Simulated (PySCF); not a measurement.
**C$_{2}$H$_{7}$NSi: density, localisation and related maps**

Input file:

```
{"job": {"kind": "nmr", "xc": "PBE0", "basis": "pcSseg-1"}, "charge": 0, "multiplicity": 1}
C     -2.046854     0.183752    -0.358542
C     -0.894251     0.330479     0.273105
Si     0.659023    -0.674380    -0.069688
N      1.961982     0.442598     0.111187
H     -2.923133     0.770956    -0.124296
H     -2.170704    -0.540046    -1.148626
H     -0.832763     1.073260     1.059975
H      0.897009    -1.695855     0.954174
H      0.540798    -1.313989    -1.391477
H      2.905197     0.092745     0.065582
H      1.909120     1.333150    -0.357437
```

Command:

```sh
OMP_NUM_THREADS=1 python probes_run.py task.json out
```

Geometry: GFN2-xTB.

Level of theory: PBE0/pcSseg-1, SCF density, gas phase, non-relativistic (PySCF).

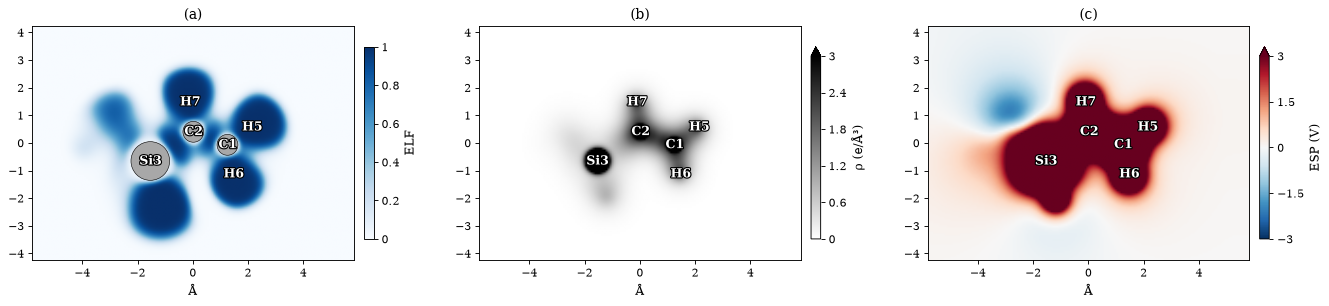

Figure 1. (a) electron localisation function; (b) total electron density; (c) molecular electrostatic potential on the plane of atoms C2, C1 and H6. Grey discs cover the atomic cores in the ELF map.

Question: What do the fields say about this system?

Answer: Atoms in the plane: C, Si and H. C–C (1.32 Å): ρ at the midpoint is about 2.3 e/Å³; the ELF peaks at about 0.90 between the atoms: a short, multiple covalent bond. C–Si (1.88 Å): ρ at the midpoint is about 0.94 e/Å³; the ELF peaks at about 0.95 between the atoms, as expected for localised, covalent bonding. C–H (1.08 Å): the density is about 2 e/Å³ at the midpoint; the ELF climbs to about 1 towards the hydrogen, as it does in any bond to H (a covalent bond by its length). In this plane, outside the dense part of the molecule, the potential is most negative (−2.0 V) near N4, which lies off the plane.

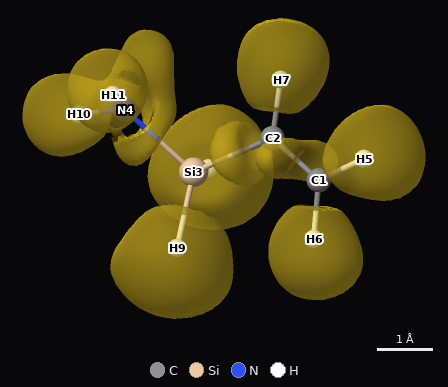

Figure 2. Isosurface of the ELF at 0.8 (yellow), seen at a tilt. Only the valence region is drawn (cores and ρ < 0.01 e/Å³ removed).

Question: Describe the localisation domains.

Answer: The surface consists of one region between bonded C–C atoms (shared pairs), one region between bonded C–Si atoms (shared pairs), five regions around hydrogen nuclei and one joined region spread over several atoms (H, N), in which their bonds and any lone pairs are merged. Profiles from the grid: Si–N (1.73 Å): the ELF peaks at about 0.90 between the atoms: a polar covalent bond.

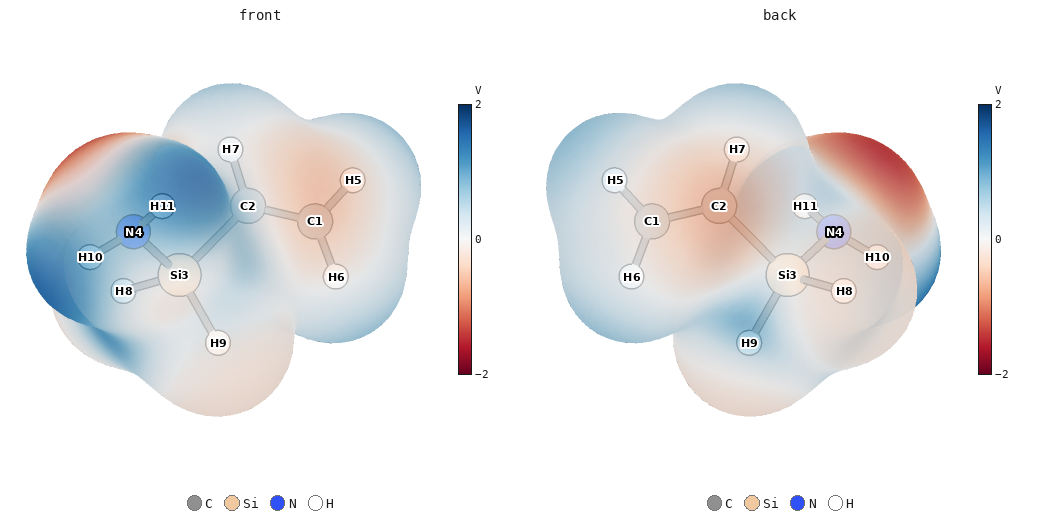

Figure 3. The molecular electrostatic potential painted on the density surface at 0.002 e/bohr³, seen from the front and from behind; the colour scale runs from red (negative) to blue (positive).

Question: Which sites attract a positive test charge, and which a negative one?

Answer: A positive charge is drawn to the negative regions and a negative charge to the positive ones. The most negative region (about −1.5 V) lies over N4, the most positive (about +1.5 V) over H10 and H11. N4 is a likely acceptor of a hydrogen bond.

The PBE0/pcSseg-1 NMR shielding run behind this (11 atoms in its input) took 17 s (wall time) on one thread of Intel Xeon Platinum 8259CL, with a peak memory of 0.49 GiB. The host was shared, so the time is rough.
